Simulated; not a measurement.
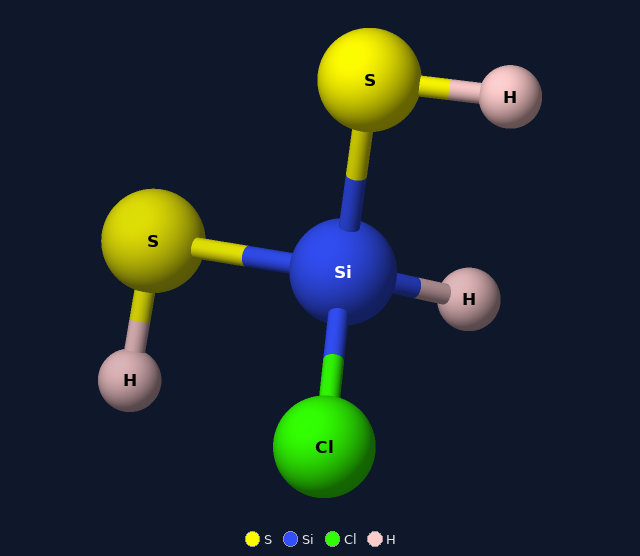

The structure as it stands in the input.

Input file:

```yaml
crystal:
  periodic: [false, false, false]
  atoms:
    - {symbol: S, position_ang: [-0.763720, 1.049611, -1.542156]}
    - {symbol: Si, position_ang: [-0.061273, 0.011360, 0.164934]}
    - {symbol: S, position_ang: [1.915165, -0.547663, -0.357195]}
    - {symbol: Cl, position_ang: [-1.162454, -1.660207, 0.629244]}
    - {symbol: H, position_ang: [-1.674499, 1.745612, -0.839407]}
    - {symbol: H, position_ang: [-0.152570, 0.879387, 1.357082]}
    - {symbol: H, position_ang: [1.960651, -1.545999, 0.541898]}
basis:
  gaussian: {orbitals: "6-31G*"}
hamiltonian: {xc: {name: PBE}, dispersion: d3bjatm}
md: {timestep: 1 fs, n_steps: 20, ensemble: nve, temperature: 700, initial_velocities: maxwell_boltzmann, seed: 437}
```

Command:

```sh
dft run in.yaml --threads 2 --pin off --events-out ev --progress --plain --max-ram 4352MiB
```

Output (its end):

```
mean field -42101.98218627 eV, -1547.2193075968 hartree, gradient 1.1e-5 eV, S^2 0.000000; 0 other end points of the search recorded, 0 dependent functions left out
the calculation of the forces begins
reference -42101.98222058 eV, -1547.2193088577 hartree; 33, 33 occupied and 49, 49 virtual orbitals, 989 factors
md step    19: t =    19.00 fs  T =   544.6 K  F+E_penalty+E_count = -42102.21639854 eV  E_kin = 0.352003 eV  conserved = -42101.86439588 eV  (27 SCF iters, 3 dispersion substeps)
these checks for a lower state are left out or cut short: starts, cluster_reference, orbital_swaps, neighbouring_geometries, increment
989 factors; their error is unknown
mean field -42101.98682749 eV, -1547.2194781587 hartree, gradient 1.1e-5 eV, S^2 0.000000; 0 other end points of the search recorded, 0 dependent functions left out
the calculation of the forces begins
reference -42101.98686189 eV, -1547.2194794229 hartree; 33, 33 occupied and 49, 49 virtual orbitals, 989 factors
989 factors; their error is unknown
mean field -42101.98682749 eV, -1547.2194781587 hartree, gradient 1.0e-5 eV, S^2 0.000000; 1 other end points of the search recorded, 0 dependent functions left out
the calculation of the forces begins
reference -42101.98686189 eV, -1547.2194794229 hartree; 33, 33 occupied and 49, 49 virtual orbitals, 989 factors
md step    20: t =    20.00 fs  T =   550.5 K  F+E_penalty+E_count = -42102.22039979 eV  E_kin = 0.355799 eV  conserved = -42101.86460104 eV  (26 SCF iters, 3 dispersion substeps)
Total energy: -42102.22043419 eV, -1547.2280630464 hartree
Atom 0 at    -0.728181     1.074204    -1.575656 Å, force    -0.490488     0.236130     0.169797 eV/Å
Atom 1 at    -0.134706     0.050323     0.204880 Å, force     1.135723    -0.239403    -0.411952 eV/Å
Atom 2 at     1.938389    -0.554150    -0.363368 Å, force    -0.778770    -0.438550     0.339008 eV/Å
Atom 3 at    -1.143865    -1.697972     0.662204 Å, force    -0.272550    -0.092569     0.063328 eV/Å
Atom 4 at    -1.826973     1.733392    -1.054938 Å, force     0.339479    -0.223025    -0.115938 eV/Å
Atom 5 at    -0.237995     0.945209     1.403209 Å, force     0.050449    -0.102969    -0.083517 eV/Å
Atom 6 at     1.721822    -1.932906    -0.299031 Å, force     0.016159     0.860385     0.039274 eV/Å
Dipole moment:    -0.232873     0.121646     0.178753 e Å
```

The calculation finished and met its thresholds.

Timing: the run behind this (7 atoms in its input) needed 36 s (wall time) on 2 threads of Arm Neoverse V1. The host was shared, so the time is rough. The program was a development build.
